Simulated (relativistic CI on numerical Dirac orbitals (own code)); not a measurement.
Ni²⁺: relativistic CI calculation

- system: Ni²⁺.
- method: Dirac-Coulomb-Breit CI, KLI orbitals optimised for each configuration, model QED (radiative potential, 1s self-energy scaled to tabulated hydrogen-like ionisation energies), valence Slater integrals scaled by 0.7, multiplet model of photoemission in the sudden approximation in a parametric crystal field (relativistic CI on numerical Dirac orbitals, in-house)

## Input
```
atom Ni  Z=28  charge=2  electrons=26
nucleus A=58  rms_radius_fm=3.7757
hamiltonian dirac-coulomb  breit=on  qed=on  c_scale=1
orbitals kli  potential=per-configuration
slater_scale 0.7
correlation none
mixing on
configurations
  [Ar] 3d8
  [Ne] 3s 3p6 3d8
end
photoemission 3s T=300 lorentz=2.1 gauss=0.6
crystal_field D3d 10Dq=11350 Dsigma=-720 Dtau=-20
```

Hardware: 1 CPU thread, shared host.

The program writes its results to a structured record and prints no log; tables and figures of this report are taken from that record.

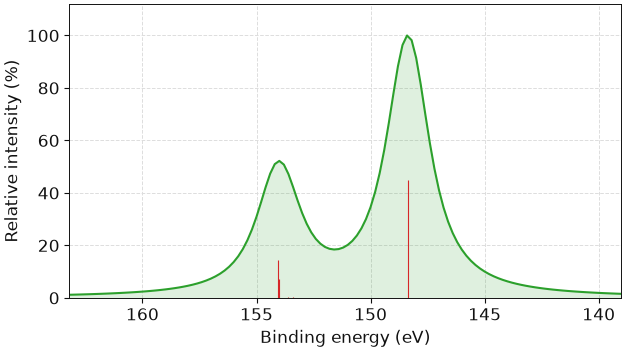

*3s photoemission of Ni III (Ni²⁺), [Ar] 3d⁸, in a field of D3d symmetry with 10Dq = 11,350, Dσ = −720, Dτ = −20 cm⁻¹. Sticks are the strongest transitions, on a scale of their own. Multiplet model: relativistic Dirac–Coulomb–Breit theory, one configuration a step, Slater integrals scaled by 0.7, 300 K, Voigt broadening (Lorentzian 2.1 eV, Gaussian 0.6 eV full widths), computed with a radial Dirac CI code.*

The main maxima lie at 148.4 eV (100) and 154.0 eV (52), heights in % of the largest; the centroid is at 150.2 eV. The ground state has S = 1.00.

## Summary

```tsv
quantity	value
outcome	converged
```

## Remarks

Caveats: free-ion energies without screening by ligands, so binding energies differ from solids by tens of eV; the exchange splitting of an s hole is too large without intra-shell correlation.
